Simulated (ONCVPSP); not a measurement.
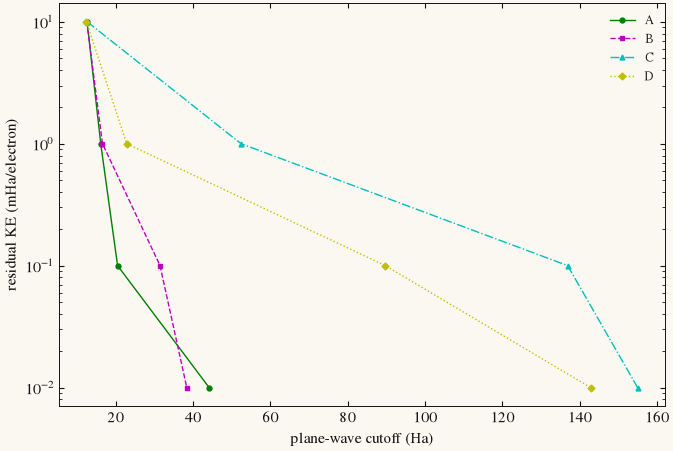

The residual kinetic energy of the 5d3/2 wave for 4 variants of one potential.

Base settings:

```yaml
element: rhenium (Re)
generator: ONCVPSP 4.0.1
type: optimised norm-conserving Vanderbilt (ONCV)
functional: PBEsol
relativity: fully relativistic
frozen_core: [Kr] 4d10
valence_charge: 29
reference_configuration: 4f13 5s2 5p6 5d6 6s2
partial_waves: 5s+6s: rc 1.75 bohr, ncon 5, nbas 9, qcut 6.6 1/bohr, 2 projectors; 5p: rc 1.65 bohr, ncon 4, nbas 8, qcut 9 1/bohr, 3 projectors, debl 0.6 Ha; 5d: rc 1.45 bohr, ncon 4, nbas 9, qcut 7 1/bohr, 2 projectors, debl 1.3 Ha; 4f: rc 0.90 bohr, ncon 4, nbas 9, qcut 20 1/bohr, 1 projector
local_potential: polynomial inside 0.60 bohr (lpopt 5, dvloc0 -1 Ha)
core_correction: Teter function fitted to the true core (icmod 2), fcfact 0.65
```

In the p channel the program set the typed energies aside and used -1.716, 0.250, 0.850 Ha.

### The variants differ in the qcut of the d channel: 4.40 1/bohr, 5.10 1/bohr, 6.00 1/bohr, 9.60 1/bohr. Which curve belongs to which value?

A: 6.00 1/bohr; B: 9.60 1/bohr; C: 4.40 1/bohr; D: 5.10 1/bohr.

Of the 5 potentials behind this page, the base run counted, 5 are unsound (ghost states, missed reference levels or an overlap that isn't positive definite).

Time and hardware: 5 timed runs behind this needed 12 to 13 s of wall time each (median 12 s), on one thread (processor not recorded).
